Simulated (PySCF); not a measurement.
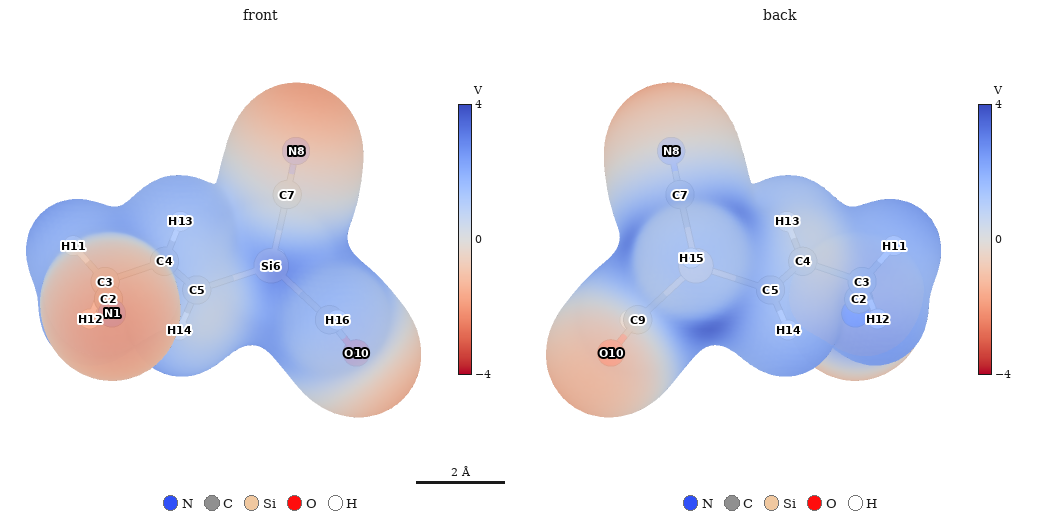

*C6H6N2OSi. The molecular electrostatic potential painted on the density surface at 0.004 e/bohr³, seen from the front and from behind; the colour scale runs from red (negative) to blue (positive).*

Geometry: GFN2-xTB.

Theory: PBE0/pcSseg-1, SCF density, gas phase, non-relativistic (PySCF 2.14.0).

The calculation's input:

```
{"job": {"kind": "nmr", "xc": "PBE0", "basis": "pcSseg-1"}, "charge": 0, "multiplicity": 1}
N      3.008908     2.549290    -0.394135
C      2.789049     1.439932    -0.234969
C      2.489073     0.039816    -0.041751
C      1.050322    -0.118267     0.358862
C      0.125185    -0.685376    -0.407555
Si    -1.683002    -0.885269     0.070423
C     -1.854482    -0.204748     1.802880
N     -1.935440     0.215202     2.865383
C     -2.750901     0.282426    -1.032258
O     -3.505592    -0.119082    -1.877748
H      3.145950    -0.342517     0.746333
H      2.698346    -0.491799    -0.974488
H      0.795604     0.282213     1.331245
H      0.424156    -1.066683    -1.378538
H     -2.167684    -2.262514     0.028898
H     -2.637091     1.376321    -0.873995
```

Command:

```sh
OMP_NUM_THREADS=1 python probes_run.py task.json out
```

Which sites attract a positive test charge, and which a negative one?

Answer. A positive charge is drawn to the negative regions and a negative charge to the positive ones. The most negative region (about −1.9 V, or −44 kcal/mol for a unit charge) lies over N1, the most positive (about +3.1 V, or +71 kcal/mol for a unit charge) over Si6. N1 is a likely acceptor of a hydrogen bond.

What dipole moment does the calculation give?

Answer. Its dipole moment is 4.51 D.

Timing: the PBE0/pcSseg-1 NMR shielding run behind this (16 atoms in its input) took 2.6 min on one thread of Intel Xeon at 2.5 GHz, with a peak memory of 0.88 GiB. The host was shared with other jobs.
